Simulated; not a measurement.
In2GaAsP2 (zincblende [001] superlattice), computed twice by G0W0.

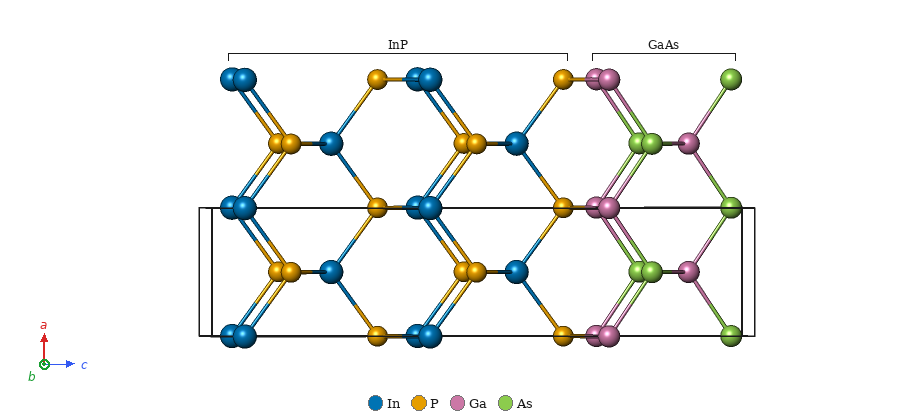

The structure (indium blue, phosphorus orange, gallium pink, arsenic green). 2×1×1 cells are drawn. Some periodic images of atoms are drawn too.

The cell holds 12 atoms: 4 In, 4 P, 2 Ga and 2 As. Cell: a = 4.105 Å, b = 4.098 Å, c = 17.447 Å, α = 90.0°, β = 90.0°, γ = 90.0°. It derives from InP. Regions: InP, 8 atoms (4 In and 4 P); GaAs, 4 atoms (2 Ga and 2 As). The structure's axis is c.

```xyz
12
Lattice="4.1051 0.0000 0.0000 0.0000 4.0980 0.0000 0.0000 0.0000 17.4471" Properties=species:S:1:pos:R:3 pbc="T T T"
In    0.0000    0.0000    0.7555
P     2.0525    0.0000    2.2430
In    2.0525    2.0490    3.7379
P     0.0000    2.0490    5.2260
In    0.0000    0.0000    6.7187
P     2.0525    0.0000    8.2070
In    2.0525    2.0490    9.6985
P     0.0000    2.0490   11.1982
Ga    0.0000    0.0000   12.4688
As    2.0525    0.0000   13.8464
Ga    2.0525    2.0490   15.2292
As    0.0000    2.0490   16.5946
```

The structure was relaxed with PBEsol. The runs that relaxed it are not among those shown.

The first (start PBEsol, 4×4×2 mesh, 1224 empty bands, screening to 150 eV, PAW set soft_1 files; 1 × NVIDIA H100 80GB HBM3 (shared by 6 runs) with 3 threads of AMD EPYC 7R13 (Zen 3), shared host) gave, on its mesh: starting gap 0.35 eV, G0W0 gap 0.95 eV, RPA ε∞ (mean) 60.25, 4.1 min.

**Question.** The second changes empty bands from 1224 to 309 and screening cutoff (eV) from 150.0 to 60. What does it give?

It gave: starting gap 0.35 eV, G0W0 gap 0.97 eV, RPA ε∞ (mean) 60.30, 62 s. The G0W0 gap moves by +0.02 eV, +0.00 eV from the start and +0.02 eV from the correction. Σc changes by +0.39 eV at the valence top and +0.41 eV at the conduction bottom, and Σx − Vxc between them by +0.00 eV.

Limits: not at the basis limit; mesh may overstate the screening; no spin-orbit coupling; coarse k mesh.

[Paths, hosts, dates, memory and timing lines, banners, echoed tables and standing remarks are left out of the program output.]

[Logs are printed without paths, hosts, clocks, repeated set-up lines and the standing remarks that a program may print on its own settings, such as how far it seeks lower states.]

[Runs of the session that timed out or met a known fault of the program may be left out.]

[Cells called generated may have been cut or substituted from an entry of the Crystallography Open Database or the Materials Project.]

[Hosts, paths, dates, database ids (printed as entryN), source tags and the programs' standing remarks are cut or masked in the printed files.]
